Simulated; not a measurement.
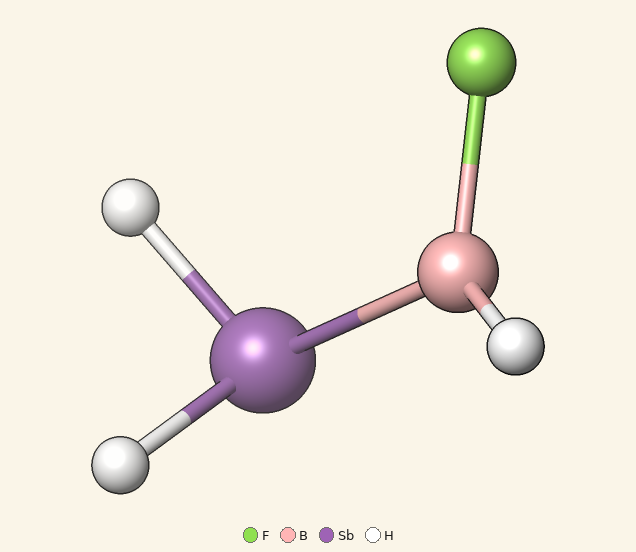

Source: calculation with the program.

A ball-and-stick model of a molecule.

Geometry: atoms displaced at random (about 0.13 Å) from a stationary point of GFN2-xTB.

Description:

It has 6 atoms: 1 boron, 1 fluorine, 3 hydrogen and 1 antimony (BFH₃Sb). SMILES: `F[BH][SbH2]`. Among its groups: B–H bond. Coordination: 1 B trigonal planar; 1 Sb trigonal pyramidal.

The CCSD(T)/def2-TZVPP run behind this (6 atoms in its input) needed 2.2 min of wall time on 4 threads (processor not recorded). The program was a development build.
